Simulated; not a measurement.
**B₃H₃O₆: geometry relaxation**

B₃H₃O₆, computed with RKS PBE0-D4/def2-TZVP.

Figures and captions count atoms from 1; the log counts them from 0 in places.

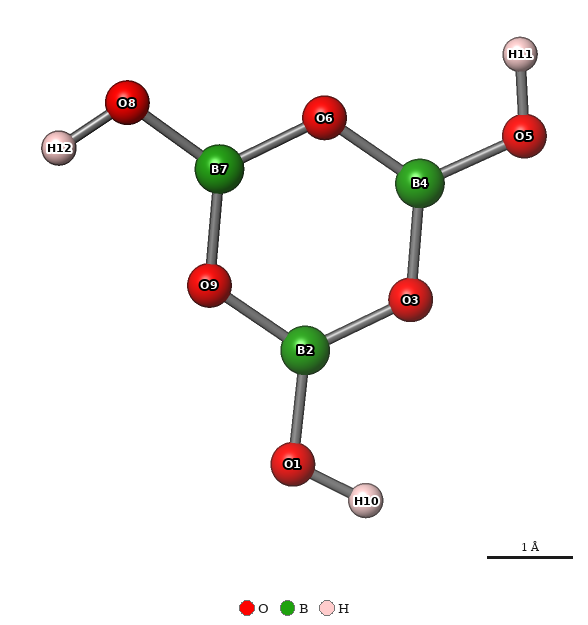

The structure as given in the input (ball-and-stick view, seen on its broad side; atoms are numbered from 1 in the order of the input).

### Input
```yaml
crystal:
  periodic: [false, false, false]
  atoms:
    - { symbol: O, position_ang: [-0.61389644, 2.67620002, -0.02221512] }
    - { symbol: B, position_ang: [-0.32636708, 1.34579995, -0.01026746] }
    - { symbol: O, position_ang: [-1.33145346, 0.39218049, 0.06652915] }
    - { symbol: B, position_ang: [-1.00041283, -0.95453026, 0.0765118] }
    - { symbol: O, position_ang: [-2.00693413, -1.86771526, 0.15267341] }
    - { symbol: O, position_ang: [0.32790629, -1.35030535, 0.01008944] }
    - { symbol: B, position_ang: [1.32676418, -0.39127574, -0.06647006] }
    - { symbol: O, position_ang: [2.62084606, -0.80848825, -0.13035175] }
    - { symbol: O, position_ang: [1.00351548, 0.95812134, -0.07694521] }
    - { symbol: H, position_ang: [-1.5756702, 2.82207851, 0.02903632] }
    - { symbol: H, position_ang: [-1.65118977, -2.77455673, 0.15208619] }
    - { symbol: H, position_ang: [3.2269019, -0.0474987, -0.18042672] }
basis:
  gaussian: { orbitals: def2-TZVP }
hamiltonian:
  xc: pbe0
  dispersion: d4
relax:
  f_tol: 0.002
  max_steps: 150
```

Run on 4 threads of Intel Xeon @ 2.90GHz (Ice Lake), 16 GiB of memory available, shared host.

Command:
```bash
dft run input.yaml --threads 4 --pin off --max-ram 10240MiB --backend cpu --events-out ev --progress --plain --runs-dir out
```

### Output
```
The last accepted step is kept in [file] (removed where the run ends without a failure and the disk answers)
Engine: dft, x86_64-unknown-linux-gnu
Functional definition: PBE0
  parameter a = 0.25
  parameter kappa = 0.804
  parameter beta = 0.06672455060314922
  exchange = (1 - a)*pbe_x(kappa = kappa, mu = beta*pi^2/3) + a*exact_x
  correlation = pbe_c(beta = beta)
1545 factors; their error is unknown
mean field evaluation 1: about -14347.2297 eV, gradient 1.0e2 eV
mean field evaluation 2: about -14333.2633 eV, gradient 1.4e2 eV
mean field evaluation 4: about -14363.0132 eV, gradient 5.3e0 eV
mean field evaluation 8: about -14363.0909 eV, gradient 3.0e-2 eV
mean field evaluation 16: about -14363.0909 eV, gradient 5.4e-5 eV
mean field -14363.09086901 eV, -527.8338537834 hartree, gradient 5.4e-5 eV, S^2 0.000000; 0 other end points of the search recorded, 0 dependent functions left out
the calculation of the forces begins
reference -14363.09090599 eV, -527.8338551426 hartree; 33, 33 occupied and 264, 264 virtual orbitals, 1545 factors
relax step   1: F+E_penalty+E_count = -14363.33365391 eV  Δ(F+E_penalty+E_count) = +0.000e0 eV  max|allowed force component| = 7.238e-1 eV/Å  Δτ_max = 0.0000 Å  (27 SCF iters, accepted)
these checks for a lower state are left out or cut short: starts, cluster_reference, orbital_swaps, neighbouring_geometries, increment
1545 factors; their error is unknown
mean field -14363.12340695 eV, -527.8350495306 hartree, gradient 2.1e-5 eV, S^2 0.000000; 0 other end points of the search recorded, 0 dependent functions left out
the calculation of the forces begins
reference -14363.12344382 eV, -527.8350508856 hartree; 33, 33 occupied and 264, 264 virtual orbitals, 1545 factors
relax step   2: F+E_penalty+E_count = -14363.36638893 eV  Δ(F+E_penalty+E_count) = -3.274e-2 eV  max|allowed force component| = 2.582e-1 eV/Å  Δτ_max = 0.0164 Å  (32 SCF iters, accepted)
these checks for a lower state are left out or cut short: starts, cluster_reference, orbital_swaps, neighbouring_geometries, increment
1545 factors; their error is unknown
mean field -14363.12815610 eV, -527.8352240586 hartree, gradient 2.1e-5 eV, S^2 0.000000; 0 other end points of the search recorded, 0 dependent functions left out
the calculation of the forces begins
reference -14363.12819293 eV, -527.8352254124 hartree; 33, 33 occupied and 264, 264 virtual orbitals, 1545 factors
relax step   3: F+E_penalty+E_count = -14363.37122729 eV  Δ(F+E_penalty+E_count) = -4.838e-3 eV  max|allowed force component| = 4.707e-2 eV/Å  Δτ_max = 0.0073 Å  (32 SCF iters, accepted)
these checks for a lower state are left out or cut short: starts, cluster_reference, orbital_swaps, neighbouring_geometries, increment
1545 factors; their error is unknown
mean field evaluation 32: about -14363.0955 eV, gradient 1.6e-3 eV
mean field -14363.12870548 eV, -527.8352442480 hartree, gradient 2.1e-5 eV, S^2 0.000000; 0 other end points of the search recorded, 0 dependent functions left out
the calculation of the forces begins
reference -14363.12874236 eV, -527.8352456032 hartree; 33, 33 occupied and 264, 264 virtual orbitals, 1545 factors
relax step   4: F+E_penalty+E_count = -14363.37169310 eV  Δ(F+E_penalty+E_count) = -4.658e-4 eV  max|allowed force component| = 2.825e-2 eV/Å  Δτ_max = 0.0135 Å  (32 SCF iters, accepted)
these checks for a lower state are left out or cut short: starts, cluster_reference, orbital_swaps, neighbouring_geometries, increment
1545 factors; their error is unknown
mean field -14363.12874809 eV, -527.8352458141 hartree, gradient 2.1e-5 eV, S^2 0.000000; 0 other end points of the search recorded, 0 dependent functions left out
the calculation of the forces begins
reference -14363.12878496 eV, -527.8352471689 hartree; 33, 33 occupied and 264, 264 virtual orbitals, 1545 factors
relax step   5: F+E_penalty+E_count = -14363.37182020 eV  Δ(F+E_penalty+E_count) = -1.271e-4 eV  max|allowed force component| = 2.751e-2 eV/Å  Δτ_max = 0.0042 Å  (32 SCF iters, accepted)
these checks for a lower state are left out or cut short: starts, cluster_reference, orbital_swaps, neighbouring_geometries, increment
1545 factors; their error is unknown
mean field -14363.12879409 eV, -527.8352475046 hartree, gradient 2.1e-5 eV, S^2 0.000000; 0 other end points of the search recorded, 0 dependent functions left out
the calculation of the forces begins
reference -14363.12883096 eV, -527.8352488594 hartree; 33, 33 occupied and 264, 264 virtual orbitals, 1545 factors
relax step   6: F+E_penalty+E_count = -14363.37183557 eV  Δ(F+E_penalty+E_count) = -1.537e-5 eV  max|allowed force component| = 1.238e-3 eV/Å  Δτ_max = 0.0004 Å  (33 SCF iters, accepted)
1545 factors; their error is unknown
mean field evaluation 64: about -14363.0957 eV, gradient 9.5e-2 eV
```

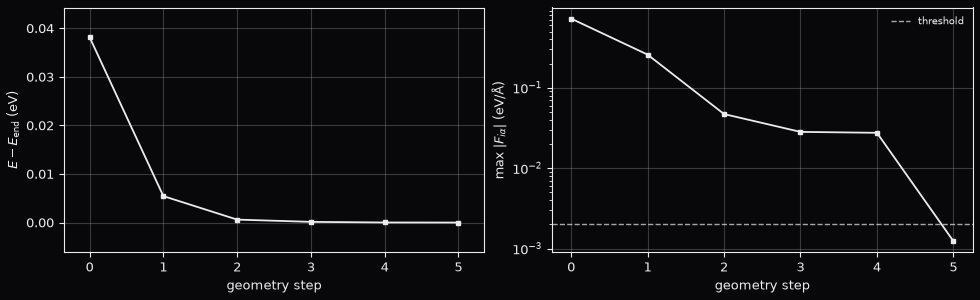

Progress of the relaxation, step by step (the first geometry is step 0 here and step 1 in the log).

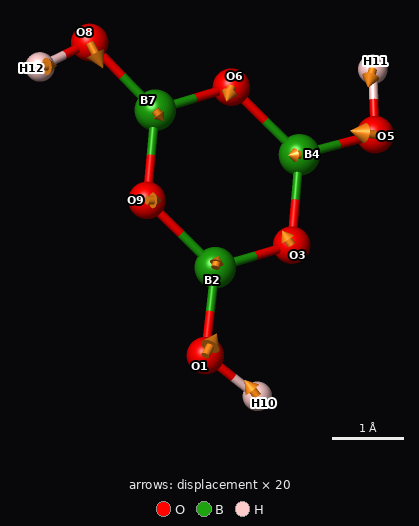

The starting structure with the displacements as orange arrows, magnified 20 times (ball-and-stick view, seen at a tilt). The two geometries are laid on each other by the best rigid fit. The largest moves after the best rigid fit, 0.021 Å, are those of O1, O5 and O8. Largest moves by element: O 0.021 Å, H 0.015 Å, B 0.010 Å. Among the contacts that change: O1–H10 0.974 → 0.960 Å, O3–B4 1.387 → 1.375 Å, B4–O5 1.361 → 1.351 Å, B2–O3 1.388 → 1.378 Å. Over 5 geometry steps the energy falls by 0.038 eV. The largest force component goes from 0.72 to 0.0012 eV/Å. (Atoms are counted from 1 in the order of the input.)

```
mean field -14363.12879409 eV, -527.8352475046 hartree, gradient 2.1e-5 eV, S^2 0.000000; 1 other end points of the search recorded, 0 dependent functions left out
the calculation of the forces begins
reference -14363.12883096 eV, -527.8352488594 hartree; 33, 33 occupied and 264, 264 virtual orbitals, 1545 factors
Total energy: -14363.37187243 eV, -527.8441804688 hartree
Atom 0 at    -0.616910     2.655544    -0.021629 Å, force    -0.000043    -0.000701     0.000082 eV/Å
Atom 1 at    -0.325890     1.336077    -0.009974 Å, force    -0.000376     0.001238    -0.000216 eV/Å
Atom 2 at    -1.320757     0.385876     0.066198 Å, force    -0.000237    -0.000322     0.000168 eV/Å
Atom 3 at    -0.992231    -0.949261     0.076051 Å, force    -0.000901    -0.000932    -0.000157 eV/Å
Atom 4 at    -1.987556    -1.860021     0.151387 Å, force     0.000630     0.000307     0.000030 eV/Å
Atom 5 at     0.328014    -1.337888     0.009965 Å, force     0.000420    -0.000051     0.000200 eV/Å
Atom 6 at     1.318119    -0.386807    -0.065944 Å, force     0.001226    -0.000309    -0.000461 eV/Å
Atom 7 at     2.604475    -0.795528    -0.129727 Å, force    -0.000573     0.000391     0.000125 eV/Å
Atom 8 at     0.992731     0.952016    -0.076066 Å, force    -0.000148     0.000380     0.000205 eV/Å
Atom 9 at    -1.562298     2.815602     0.028189 Å, force     0.000347     0.000119    -0.000020 eV/Å
Atom 10 at    -1.652297    -2.759722     0.151605 Å, force    -0.000277     0.000239     0.000011 eV/Å
Atom 11 at     3.214611    -0.055876    -0.179805 Å, force    -0.000067    -0.000360     0.000034 eV/Å
Dipole moment:    -0.000001     0.000021     0.000020 e Å
```

### Trajectory as extended XYZ (Å, eV, eV/Å), 6 frames, from step=1 to step=6
```
12
Properties=species:S:1:pos:R:3:forces:R:3 step=1 energy=-14363.33365
O    -0.6139    2.6762   -0.0222   -0.6053  -0.3969   0.0427
B    -0.3264    1.3458   -0.0103    0.0921  -0.0056  -0.0050
O    -1.3315    0.3922    0.0665    0.4417  -0.1516  -0.0216
B    -1.0004   -0.9545    0.0765   -0.0413   0.0828   0.0006
O    -2.0069   -1.8677    0.1527    0.6466  -0.3269  -0.0293
O     0.3279   -1.3503    0.0101   -0.0901   0.4586  -0.0047
B     1.3268   -0.3913   -0.0665   -0.0509  -0.0770   0.0046
O     2.6208   -0.8085   -0.1304   -0.0413   0.7238  -0.0129
O     1.0035    0.9581   -0.0769   -0.3516  -0.3070   0.0263
H    -1.5757    2.8221    0.0290    0.6665  -0.0703  -0.0363
H    -1.6512   -2.7746    0.1521   -0.2732   0.6130   0.0021
H     3.2269   -0.0475   -0.1804   -0.3933  -0.5428   0.0334
12
Properties=species:S:1:pos:R:3:forces:R:3 step=2 energy=-14363.36639
O    -0.6137    2.6630   -0.0219   -0.1915  -0.1839   0.0148
B    -0.3252    1.3391   -0.0101    0.0733   0.0228  -0.0048
O    -1.3252    0.3895    0.0663    0.1920  -0.0736  -0.0091
B    -0.9952   -0.9502    0.0762   -0.0565   0.0523   0.0019
O    -1.9956   -1.8610    0.1519    0.2550  -0.0743  -0.0127
O     0.3270   -1.3435    0.0100   -0.0325   0.2031  -0.0023
B     1.3204   -0.3889   -0.0661   -0.0169  -0.0749   0.0023
O     2.6093   -0.8020   -0.1298   -0.0635   0.2582  -0.0018
O     0.9981    0.9540   -0.0765   -0.1594  -0.1297   0.0119
H    -1.5653    2.8094    0.0286    0.1819   0.0185  -0.0107
H    -1.6455   -2.7592    0.1513   -0.1071   0.1485   0.0028
H     3.2108   -0.0502   -0.1796   -0.0748  -0.1670   0.0077
12
Properties=species:S:1:pos:R:3:forces:R:3 step=3 energy=-14363.37123
O    -0.6143    2.6557   -0.0217   -0.0242  -0.0355   0.0020
B    -0.3244    1.3357   -0.0101    0.0341   0.0347  -0.0024
O    -1.3207    0.3877    0.0661    0.0136  -0.0162  -0.0006
B    -0.9926   -0.9478    0.0760   -0.0471   0.0123   0.0026
O    -1.9890   -1.8578    0.1515    0.0428  -0.0033  -0.0024
O     0.3264   -1.3388    0.0100    0.0072   0.0198  -0.0010
B     1.3170   -0.3879   -0.0659    0.0130  -0.0469   0.0007
O     2.6033   -0.7979   -0.1296   -0.0186   0.0388   0.0001
O     0.9943    0.9511   -0.0762   -0.0208  -0.0037   0.0011
H    -1.5613    2.8065    0.0284   -0.0043   0.0368  -0.0006
H    -1.6449   -2.7543    0.1512   -0.0297  -0.0221   0.0021
H     3.2062   -0.0522   -0.1793    0.0340  -0.0147  -0.0016
12
Properties=species:S:1:pos:R:3:forces:R:3 step=4 energy=-14363.37169
O    -0.6183    2.6557   -0.0216    0.0229  -0.0078  -0.0011
B    -0.3265    1.3360   -0.0100   -0.0205   0.0209   0.0005
O    -1.3208    0.3852    0.0662   -0.0074  -0.0024   0.0006
B    -0.9918   -0.9497    0.0760   -0.0078  -0.0282   0.0009
O    -1.9870   -1.8613    0.1514   -0.0047   0.0238  -0.0002
O     0.3286   -1.3376    0.0099    0.0058  -0.0052   0.0000
B     1.3183   -0.3862   -0.0660    0.0283   0.0072  -0.0022
O     2.6053   -0.7944   -0.1298   -0.0182  -0.0159   0.0015
O     0.9922    0.9524   -0.0761    0.0016   0.0077   0.0000
H    -1.5628    2.8199    0.0282   -0.0009  -0.0172   0.0004
H    -1.6558   -2.7624    0.1519    0.0153   0.0078  -0.0010
H     3.2186   -0.0576   -0.1799   -0.0144   0.0094   0.0006
12
Properties=species:S:1:pos:R:3:forces:R:3 step=5 energy=-14363.37182
O    -0.6169    2.6555   -0.0216   -0.0041   0.0138  -0.0001
B    -0.3260    1.3364   -0.0100    0.0055  -0.0275   0.0005
O    -1.3208    0.3858    0.0662    0.0011   0.0025  -0.0003
B    -0.9925   -0.9496    0.0760    0.0211   0.0185  -0.0014
O    -1.9875   -1.8600    0.1514   -0.0098  -0.0104   0.0007
O     0.3281   -1.3379    0.0100   -0.0028  -0.0003   0.0000
B     1.3185   -0.3869   -0.0660   -0.0265   0.0091   0.0017
O     2.6045   -0.7955   -0.1297    0.0139  -0.0033  -0.0010
O     0.9927    0.9521   -0.0761    0.0016  -0.0023  -0.0003
H    -1.5623    2.8158    0.0282   -0.0001   0.0004   0.0000
H    -1.6524   -2.7598    0.1516   -0.0003  -0.0002   0.0000
H     3.2147   -0.0560   -0.1798    0.0003  -0.0001   0.0001
12
Properties=species:S:1:pos:R:3:forces:R:3 step=6 energy=-14363.37184
O    -0.6169    2.6555   -0.0216    0.0000  -0.0007   0.0001
B    -0.3259    1.3361   -0.0100   -0.0004   0.0012  -0.0002
O    -1.3208    0.3859    0.0662   -0.0002  -0.0003   0.0002
B    -0.9922   -0.9493    0.0761   -0.0009  -0.0009  -0.0002
O    -1.9876   -1.8600    0.1514    0.0006   0.0003   0.0000
O     0.3280   -1.3379    0.0100    0.0004  -0.0001   0.0002
B     1.3181   -0.3868   -0.0659    0.0012  -0.0003  -0.0005
O     2.6045   -0.7955   -0.1297   -0.0006   0.0004   0.0001
O     0.9927    0.9520   -0.0761   -0.0001   0.0004   0.0002
H    -1.5623    2.8156    0.0282    0.0003   0.0001   0.0000
H    -1.6523   -2.7597    0.1516   -0.0003   0.0002   0.0000
H     3.2146   -0.0559   -0.1798   -0.0001  -0.0004   0.0000
```

### Results in brief

```csv
quantity,value
outcome,converged
total energy,−14363.3719 eV
mean-field energy,−14363.1288 eV
SCF solution under orbital rotations,stable
largest force (length of the vector) at the end,0.001 eV/Å
wall time,43 s (CPU time 2.6 min)
peak memory,1.1 GiB
```
